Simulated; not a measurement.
# Si2As4W (MoSi2N4-type monolayer): a many-body input that goes wrong, and its mend

Aim: the G0W0 gap of Si2As4W (MoSi2N4-type monolayer). The first input has a fault.

Method: G0W0 on LDA, plane waves, PAW; PAW set soft_1.

### 1. Set-up

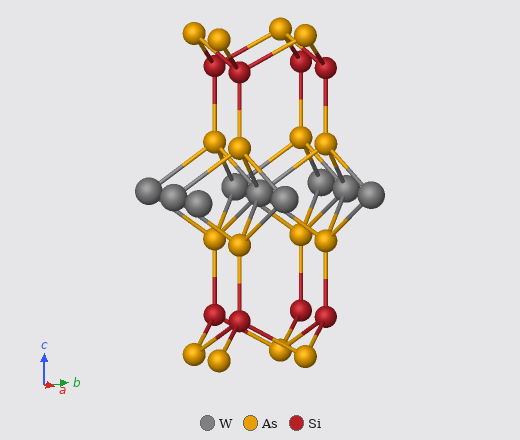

The starting structure, seen from the side, with the c axis up (tungsten grey, arsenic orange, silicon red). 2×2×1 cells are drawn. Bonds to atoms that aren't drawn are left out. Some periodic images of atoms are drawn too.

The cell holds 7 atoms: 1 W, 4 As and 2 Si. Cell: a = 3.552 Å, b = 3.552 Å, c = 42.800 Å, α = 90.0°, β = 90.0°, γ = 120.0°. Vacuum lies along c.

The structure was relaxed with LDA. The runs that relaxed it are not among those shown. Spin-orbit coupling is left out unless a step names it. The Coulomb interaction is cut off across the vacuum.

### 2. First try

Input file input.yaml:

```yaml
crystal:
  lattice:
    - [3.5515699494, 0.0, 0.0]
    - [-1.7757849747, 3.0757497995, 0.0]
    - [0.0, 0.0, 42.8]
  atoms:
    - { symbol: W, position: [0.0, 0.0, 0.5] }
    - { symbol: As, position: [0.3333333333, 0.6666666667, 0.5345136757] }
    - { symbol: As, position: [0.3333333333, 0.6666666667, 0.4654863243] }
    - { symbol: Si, position: [0.3333333333, 0.6666666667, 0.5886517272] }
    - { symbol: Si, position: [0.3333333333, 0.6666666667, 0.4113482728] }
    - { symbol: As, position: [0.6666666667, 0.3333333333, 0.6143724848] }
    - { symbol: As, position: [0.6666666667, 0.3333333333, 0.3856275152] }
  periodic: [true, true, false]
kpoints:
  mp_grid: { grid: [3, 3, 1] }
hamiltonian:
  xc: lda
  pseudopotentials: { kind: paw, paw: { folder: soft_1 }, xc_functional: pbe }
scf:
  occupations: { method: fermi_dirac, width: 2.0 }
gw:
  n_empty_bands: 493
  ecut_chi: 60
  qp_bands: [v2, c2]
  qp_kpoints: band_edges
  screening: { model: contour_deformation }
```

On the command line:

```
$ dft run input.yaml --threads 4 --pin off --max-ram 17510MiB --backend cpu --events-out ev --progress --plain --runs-dir out
```

Numbers of over 12 decimals in the logs are rounded to 6 here.

What it wrote:

```text
band count auto-derived: 234 (N_el = 82.0; filled up to band 41; 50 by the electrons, moments and atoms)
Engine: dft, aarch64-unknown-linux-gnu
Pseudopotentials: kind: paw
Pseudopotential: W, paw, valence charge 14, recommended cutoff 420 eV (normal), soft_1/W.paw
Pseudopotential: As, paw, valence charge 15, recommended cutoff 420 eV (normal), soft_1/As.paw
Pseudopotential: Si, paw, valence charge 4, recommended cutoff 420 eV (normal), soft_1/Si.paw
Functional definition: SPW92
  exchange = slater_x
  correlation = pw_c
Crystal: 7 atoms, lattice volume = 467.536 Å³
Basis set: ecut = 420 eV, 9017 PW (Γ)
Bands: 234, of which v1, the nominal top of the filled ones, is band 41 counted from 1 (40 counted from 0)
Symmetry: 12 space group operations
Space group: P-6m2 (ITA 187), of the structure as read, at distance tolerance 7.8e-5 Å
k-points: 3 of 9 (time reversal used)
Non-local potential: W, projectors of the file, l = 0: 3, l = 1: 2, l = 2: 2, l = 3: 1
Non-local potential: As, projectors of the file, l = 0: 2, l = 1: 2, l = 2: 3, l = 3: 1
Non-local potential: Si, projectors of the file, l = 0: 2, l = 1: 2, l = 2: 1
PAW form: soft (Blöchl's): semilocal exchange-correlation on the pseudo side does not see the compensation charge
PAW frozen core: W, regenerated for the run's functional, and the local potential with it (the file was generated under x = pbe(κ = 0.804, μ = 0.219515), c = pbe(β = 0.066725))
PAW frozen core: As, regenerated for the run's functional, and the local potential with it (the file was generated under x = pbe(κ = 0.804, μ = 0.219515), c = pbe(β = 0.066725))
PAW frozen core: Si, regenerated for the run's functional, and the local potential with it (the file was generated under x = pbe(κ = 0.804, μ = 0.219515), c = pbe(β = 0.066725))
PAW one-centre angular grid: W, 590 points (default); XC on 64 Gauss nodes
PAW one-centre angular grid: As, 590 points (default); XC on 64 Gauss nodes
PAW one-centre angular grid: Si, 110 points (default); XC on 64 Gauss nodes
Initial density: superposition of atomic densities (neutral atoms: chi_scale 0, normalization atom)
Initial wavefunctions: pseudopotential atomic-orbital guess
Functional: x = slater, c = lda
SCF iter   1: F=—  HF=-30464.295333 eV  |F-HF|=—  |Δ(HF+E_count)|=         —  Δρ=1.45e-2  dr2=2.88e0  ethr=3.10e-3  ⟨swp⟩=16.0  Hψ=6427  notcnv=0
preconditioner: auto → LDOS  [metal: Δε(μ)=0.355 eV  Ē_g=28.685 eV  σ=2.000 eV  W_gap=0.04  n_scr=26 (ndim 8)  ℏωp=10.0 eV  f_vac=0.680  D(μ)=3.54/eV (n_scr^D=14)  β→1.0]
SCF iter   2: F=—  HF=-30463.943096 eV  |F-HF|=—  |Δ(HF+E_count)|=   3.52e-1  Δρ=4.48e-3  dr2=4.32e-1  ethr=3.10e-3  ⟨swp⟩=1.0  Hψ=810  notcnv=0
SCF iter   3: F=—  HF=-30463.880500 eV  |F-HF|=—  |Δ(HF+E_count)|=   6.26e-2  Δρ=1.87e-3  dr2=4.51e-2  ethr=5.27e-4  ⟨swp⟩=2.0  Hψ=881  notcnv=0
SCF iter   4: F=—  HF=-30463.864685 eV  |F-HF|=—  |Δ(HF+E_count)|=   1.58e-2  Δρ=4.16e-4  dr2=2.54e-3  ethr=5.50e-5  ⟨swp⟩=2.3  Hψ=1272  notcnv=0
SCF iter   5: F=—  HF=-30463.863912 eV  |F-HF|=—  |Δ(HF+E_count)|=   7.73e-4  Δρ=1.28e-4  dr2=2.86e-4  ethr=3.10e-6  ⟨swp⟩=2.3  Hψ=945  notcnv=0
SCF iter   6: F=—  HF=-30463.863852 eV  |F-HF|=—  |Δ(HF+E_count)|=   6.00e-5  Δρ=1.52e-5  dr2=6.73e-6  ethr=3.49e-7  ⟨swp⟩=2.0  Hψ=1061  notcnv=0
SCF iter   7: F=—  HF=-30463.863851 eV  |F-HF|=—  |Δ(HF+E_count)|=   7.07e-7  Δρ=4.87e-6  dr2=1.73e-7  ethr=8.20e-9  ⟨swp⟩=4.0  Hψ=1567  notcnv=0
SCF iter   8: F=-30463.863851 eV  HF=-30463.863851 eV  |F-HF|=2.16e-9  |Δ(HF+E_count)|=   3.84e-7  Δρ=8.23e-7  dr2=6.95e-9  ethr=1.22e-10  ⟨swp⟩=22.3  Hψ=6357  notcnv=0
Error: refused after 8 iterations: slab_electrons_in_vacuum = 1.33e-3 (threshold 1.00e-6); electrons that its smearing lays highest leave the slab for the vacuum on both its sides, from a quarter of the vector that does not repeat out to the cut: the least energy of a wave there at their k-point stands 19.1 eV under their level, and 1.33e-3 e/Å² of theirs stand a quarter out or further, so that the energy and levels can hang on that vector's length. Under a cutoff below the recommended one the basis itself can leave a density there or draw electrons out: first raise basis.ecutwfc. Narrow scf.occupations.width, or fill by another scf.occupations.method. [rest of the remark cut]
```

It took 25 s on 4 threads of Arm Neoverse V1, shared host; peak memory 1.3 GiB.

Q: What is the fault?

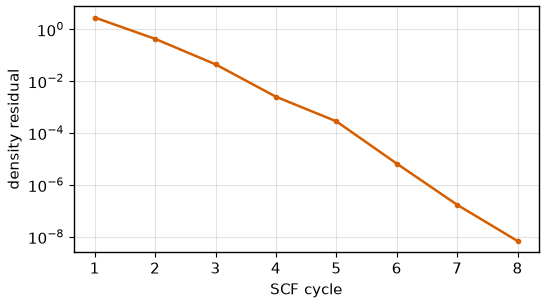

Residual by cycle in this run.

The run ended with an error.

After 8 cycles the residual stands at 6.9e-9.

The program's message: “Error: refused after 8 iterations: slab_electrons_in_vacuum = 1.33e-3 (threshold 1.00e-6); electrons that its smearing lays highest leave the slab for the vacuum on both its sides, from a quarter of t …”

The fault: smeared occupations of electronvolts. A wide smearing fills conduction states and empties valence ones, so the start is no longer the insulator.

### 3. A better input

G0W0 replaces the xc potential by the self-energy, built once from these orbitals. Only a window of levels is corrected, while the sums run over the empty bands that the input names. This step takes PAW set soft_1 files.

Edit input.yaml of step 2 so:

```diff
@@ -20,6 +20,6 @@
 scf:
-  occupations: { method: fermi_dirac, width: 2.0 }
+  occupations: { method: fixed }
 gw:
-  n_empty_bands: 493
-  ecut_chi: 60
+  n_empty_bands: 258
+  ecut_chi: 39.0
   qp_bands: [v2, c2]
```

What it wrote:

```text
[...]
Crystal: 7 atoms, lattice volume = 467.536 Å³
Basis set: ecut = 420 eV, 9017 PW (Γ)
Bands: 50, of which v1, the nominal top of the filled ones, is band 41 counted from 1 (40 counted from 0)
[... 1 set-up line as in the run before ...]
[...]
k-points: 3 of 9 (time reversal used)
[...]
SCF iter   1: F=—  HF=-30442.863746 eV  |F-HF|=—  |Δ(HF+E_count)|=         —  Δρ=2.25e-2  dr2=4.02e0  ethr=3.10e-3  ⟨swp⟩=6.7  Hψ=644  notcnv=0  defer=17
[...]
SCF iter  11: F=-30441.846526 eV  HF=-30441.846526 eV  |F-HF|=2.53e-9  |Δ(HF+E_count)|=   4.57e-8  Δρ=1.44e-6  dr2=1.16e-8  ethr=1.22e-10  ⟨swp⟩=3.0  Hψ=360  notcnv=0
SCF 1 converged in 11 iterations: F = -30441.846526 eV  dr2 = 1.16e-8
[...]
NSCF: frozen V_eff on 3 k-points
G₀W₀ screening: q 1/3
[... further progress lines ...]
[...]
SCF converged after 11 iterations
Free energy (F): -30441.846526 eV
[...]
0    40     -5.6626   -17.3722     2.1577   -15.6327  0.6514    -5.2645    -5.2444  root
     0    41     -5.2886   -16.7369     1.0318   -16.3982  0.6726    -4.6290    -4.5953  root
     0    42     -2.4501    -9.3868    -4.9881   -15.0052  0.6439    -1.6257    -1.8199  root ?
     0    43     -2.4370    -9.6112    -5.0022   -15.2492  0.6417    -1.5938    -1.8012  root ?
     1    40     -6.2850   -18.4629     2.2113   -16.8418  0.6571    -5.7275    -5.6949  root
     1    41     -5.9953   -16.9777     1.3753   -16.1597  0.6576    -5.4648    -5.4379  root
     1    42     -3.6962   -10.1896    -3.8449   -14.4722  0.6716    -3.2092    -3.2585  root
     1    43     -3.5360    -8.1516    -4.1774   -12.7288  0.6582    -3.0875    -3.1362  root
     2    40     -6.8976   -15.4631     2.1672   -13.5627  0.6456    -6.6401    -6.6308  root
     2    41     -4.8005   -18.9170     1.1741   -18.5040  0.6635    -4.0779    -4.0393  root
     2    42     -4.3468   -14.0058    -3.9868   -18.5835  0.6561    -3.6458    -3.7560  root ?
     2    43     -3.7969   -11.9336    -3.7558   -16.1777  0.6889    -3.2444    -3.3086  root
[key lines of the parts left out:]
Fermi energy:    -4.800507 eV
```

It took 51 s on 4 threads; peak memory 2.4 GiB; 3.2 min of CPU time.

Numbers from this step:

```
bands summed                                 : 299
plane waves in the screening matrix          : 241
q-points in the mesh                         : 9
G0W0 gap on the mesh                         : 0.2834 eV
k of the valence top                         : 0.3333, 0.3333, 0
k of the conduction bottom                   : 0.3333, 0.3333, 0
starting gap on the mesh                     : 0.4537 eV
Z at the valence top                         : 0.6635
Z at the conduction bottom                   : 0.6561
least direct G0W0 gap on the computed points : 0.2834 eV
```

The gap on the mesh goes from 0.45 eV to 0.28 eV, a correction of −0.17 eV. The program marks an edge row as in doubt. Between the two edge states, bare exchange in place of the xc potential would open the gap by 4.99 eV, and correlation takes back 5.16 eV.

### 4. What came out

```
first try  : crashed after 25 s
better run : G0W0 gap on the mesh 0.28 eV (3×3×1 mesh, 258 empty bands, screening to 39 eV, PAW set soft_1 files)
```

The second run differs in: empty bands, screening cutoff (eV) and smearing (eV). Bands and cutoff are finite, so the gap is not at the basis limit. The miss can reach some tenths of an eV and take either sign; the mesh is an error of its own. Mesh or cutoff lie under what a gap needs, so these runs test behaviour and cost; their gaps are not to be quoted. The mesh in the plane is coarse for a sheet; gap and any exciton binding can still move on denser ones. The many-body steps are scalar-relativistic: spin-orbit coupling is not in them. The program marks a band-edge row as in doubt, so the gap is less sure than its digits.

[Paths, hosts, dates, memory and timing lines, banners, echoed tables and standing remarks are left out of the program output.]

[Logs are printed without paths, hosts, clocks, repeated set-up lines and the standing remarks that a program may print on its own settings, such as how far it seeks lower states.]

[Runs of the session that timed out or met a known fault of the program may be left out.]

[Cells called generated may have been cut or substituted from an entry of the Crystallography Open Database or the Materials Project.]

[Hosts, paths, dates, database ids (printed as entryN), source tags and the programs' standing remarks are cut or masked in the printed files.]
